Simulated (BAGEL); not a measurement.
**C2H5Mg (SMILES [CH2][Mg][CH3]): ROHF/6-31G(d) (density fitting with qzvpp-jkfit, spherical functions)**

Aim: the energy change on altering one bond length of C2H5Mg at ROHF/6-31G* (density fitting with qzvpp-jkfit, spherical functions), from 2 runs. 

The calculation is run with BAGEL 1.2.2.

2 further runs of the same task are left out: 2 set aside as unsound or not needed. Runs told in other sessions of the task aren't counted.

## (1) The structure to begin with

C2H5Mg: 8 atoms, total charge 0, spin state doublet. SMILES: `[CH2][Mg][CH3]`. The shape is that of a PBE0-D4/def2-TZVP optimisation.

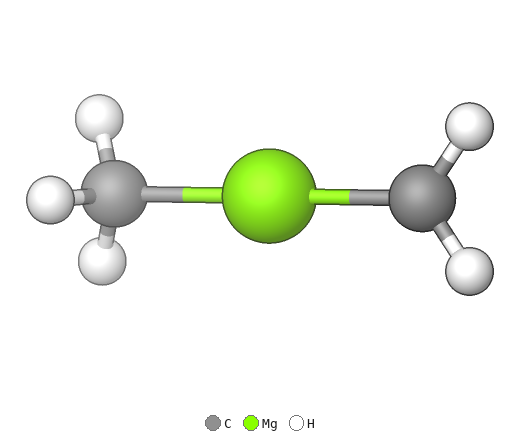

The structure, seen from a chosen angle (carbon grey, magnesium green, hydrogen white).

## (2) A single-point energy at ROHF/6-31G(d) (density fitting with qzvpp-jkfit, spherical functions)

File hf.json:

```json
{ "bagel": [

{
  "title": "molecule",
  "basis": "6-31gs.json",
  "df_basis": "qzvpp-jkfit",
  "angstrom": true,
  "geometry": [
    { "atom": "C", "xyz": [      -1.307500,       1.238300,      -1.453000 ] },
    { "atom": "Mg", "xyz": [      -0.138800,       0.135400,      -0.173100 ] },
    { "atom": "C", "xyz": [       1.045400,      -0.983100,       1.125700 ] },
    { "atom": "H", "xyz": [      -2.085400,       0.836800,      -2.107700 ] },
    { "atom": "H", "xyz": [      -1.252200,       2.321500,      -1.589200 ] },
    { "atom": "H", "xyz": [       1.387200,      -0.388900,       1.979700 ] },
    { "atom": "H", "xyz": [       1.939800,      -1.373600,       0.629300 ] },
    { "atom": "H", "xyz": [       0.503800,      -1.843600,       1.532500 ] }
  ]
},

{ "title": "rohf", "charge": 0, "nopen": 1 },

{ "title": "print", "file": "orbitals.molden", "orbitals": true }

]}
```

The basis set 6-31G* is read from a file made from the Basis Set Exchange's data (not shown).

Run with:

```
$ BAGEL_NUM_THREADS=1 BAGEL hf.json > hf.out
```

The program printed:

```text
* using 1 threads per process

  ===============================================================
  ===============================================================

  *** Geometry ***

  { "atom" : "C", "xyz" : [     -2.470817,      2.340048,     -2.745772 ] },
  { "atom" : "Mg", "xyz" : [     -0.262294,      0.255869,     -0.327112 ] },
  { "atom" : "C", "xyz" : [      1.975520,     -1.857790,      2.127265 ] },
  { "atom" : "H", "xyz" : [     -3.940835,      1.581323,     -3.982976 ] },
  { "atom" : "H", "xyz" : [     -2.366315,      4.386999,     -3.003153 ] },
  { "atom" : "H", "xyz" : [      2.621428,     -0.734914,      3.741091 ] },
  { "atom" : "H", "xyz" : [      3.665691,     -2.595728,      1.189205 ] },
  { "atom" : "H", "xyz" : [      0.952044,     -3.483899,      2.896005 ] },

  Number of auxiliary basis functions:      352

  Since a DF basis is specified, we compute 2- and 3-index integrals:
    o Being stored without compression. Storage requirement is 0.009 GB

  Number of basis functions:       56
  Number of electrons      :       29

    * METHOD: MOLECULE                             0.11

  *** Open-shell HF ***

  === Nuclear Repulsion ===
    72.6559781582

      * DIIS with orbital gradients will be used.

  === ROHF iteration (6-31gs.json) ===
      0       -278.07810306          0.03425508           0.03
      1       -278.15164663          0.01337798           0.03
      2       -278.16245200          0.00627497           0.03
      3       -278.16505250          0.00085702           0.03
      4       -278.16515192          0.00018938           0.03
      5       -278.16515663          0.00005650           0.03
      6       -278.16515804          0.00001728           0.03
      7       -278.16515821          0.00000583           0.03
      8       -278.16515826          0.00000131           0.03
      9       -278.16515827          0.00000033           0.03
     10       -278.16515828          0.00000007           0.03
     11       -278.16515828          0.00000003           0.03
     12       -278.16515828          0.00000002           0.03
     13       -278.16515828          0.00000001           0.03
    * SCF iteration converged.

    * S^2 (ROHF) is 0.7500

    * Permanent dipole moment:
           (    0.028025,    -0.027178,     0.032244) a.u.

    * METHOD: ROHF                                 0.54

    * METHOD: PRINT                                0.01

  ===============================================================
```

It took 0.81 s on 1 thread of Arm Neoverse V1, shared host; peak memory 0.083 GiB.

## (3) The distorted shape, same level

File input.json:

```json
{ "bagel": [

{
  "title": "molecule",
  "basis": "6-31gs.json",
  "df_basis": "qzvpp-jkfit",
  "angstrom": "true",
  "geometry": [
    { "atom": "C", "xyz": [      -1.145045,       1.496411,      -1.575022 ] },
    { "atom": "Mg", "xyz": [       0.023655,       0.393511,      -0.295122 ] },
    { "atom": "C", "xyz": [       1.207855,      -0.724989,       1.003678 ] },
    { "atom": "H", "xyz": [      -1.922945,       1.094911,      -2.229722 ] },
    { "atom": "H", "xyz": [      -1.089745,       2.579611,      -1.711222 ] },
    { "atom": "H", "xyz": [       1.549655,      -0.130789,       1.857678 ] },
    { "atom": "H", "xyz": [       2.102255,      -1.115489,       0.507278 ] },
    { "atom": "H", "xyz": [       0.503800,      -1.843600,       1.532500 ] }
  ]
},

{
  "title": "rohf",
  "nopen": 1
},

{
  "title": "print",
  "file": "orbitals.molden",
  "orbitals": "true"
}

]}
```

The basis set 6-31G* is read from a file made from the Basis Set Exchange's data (not shown).

Run with:

```
$ BAGEL_NUM_THREADS=1 BAGEL input.json > input.out
```

The program printed:

```text
* using 1 threads per process

  ===============================================================
  ===============================================================

  *** Geometry ***

  { "atom" : "C", "xyz" : [     -2.163821,      2.827807,     -2.976360 ] },
  { "atom" : "Mg", "xyz" : [      0.044701,      0.743628,     -0.557700 ] },
  { "atom" : "C", "xyz" : [      2.282515,     -1.370031,      1.896677 ] },
  { "atom" : "H", "xyz" : [     -3.633839,      2.069082,     -4.213564 ] },
  { "atom" : "H", "xyz" : [     -2.059320,      4.874758,     -3.233741 ] },
  { "atom" : "H", "xyz" : [      2.928424,     -0.247155,      3.510503 ] },
  { "atom" : "H", "xyz" : [      3.972686,     -2.107969,      0.958616 ] },
  { "atom" : "H", "xyz" : [      0.952044,     -3.483899,      2.896005 ] },

  Number of auxiliary basis functions:      352

  Since a DF basis is specified, we compute 2- and 3-index integrals:
    o Being stored without compression. Storage requirement is 0.009 GB

  Number of basis functions:       56
  Number of electrons      :       29

    * METHOD: MOLECULE                             0.11

  *** Open-shell HF ***

  === Nuclear Repulsion ===
    71.6807262893

      * DIIS with orbital gradients will be used.

  === ROHF iteration (6-31gs.json) ===
      0       -278.04277907          0.03292320           0.04
      1       -278.11126588          0.01314527           0.04
      2       -278.12175580          0.00669994           0.04
      3       -278.12464664          0.00099261           0.04
      4       -278.12479287          0.00026703           0.03
      5       -278.12480132          0.00008087           0.03
      6       -278.12480355          0.00001698           0.04
      7       -278.12480365          0.00000546           0.04
      8       -278.12480367          0.00000190           0.04
      9       -278.12480368          0.00000095           0.04
     10       -278.12480369          0.00000052           0.04
     11       -278.12480369          0.00000031           0.04
     12       -278.12480369          0.00000011           0.04
     13       -278.12480369          0.00000004           0.04
     14       -278.12480369          0.00000002           0.04
     15       -278.12480369          0.00000001           0.04
    * SCF iteration converged.

    * S^2 (ROHF) is 0.7500

    * Permanent dipole moment:
           (   -0.061124,    -0.207679,     0.126491) a.u.

    * METHOD: ROHF                                 0.66

    * METHOD: PRINT                                0.01

  ===============================================================
```

Run time: 0.93 s. Hardware: 1 thread of Arm Neoverse V1, shared host; peak memory 0.083 GiB.

## (4) Results

At ROHF/6-31G* (density fitting with qzvpp-jkfit, spherical functions):

| quantity | value |
| --- | --- |
| first shape: total energy | -278.16516 Eh |
| first shape: dipole moment | 0.13 D |
| first shape: ⟨S²⟩ | 0.750 |
| distorted shape: total energy | -278.12480 Eh |
| distorted shape: dipole moment | 0.64 D |
| distorted shape: ⟨S²⟩ | 0.750 |
| energy change with the C3–H8 bond stretched from 1.095 to 1.424 Å | 1.098 eV |

What this shows: With the C3–H8 bond stretched from 1.095 to 1.424 Å the energy rises by 1.10 eV (25 kcal/mol). The first shape isn't relaxed at this level, so the change isn't measured from a minimum.
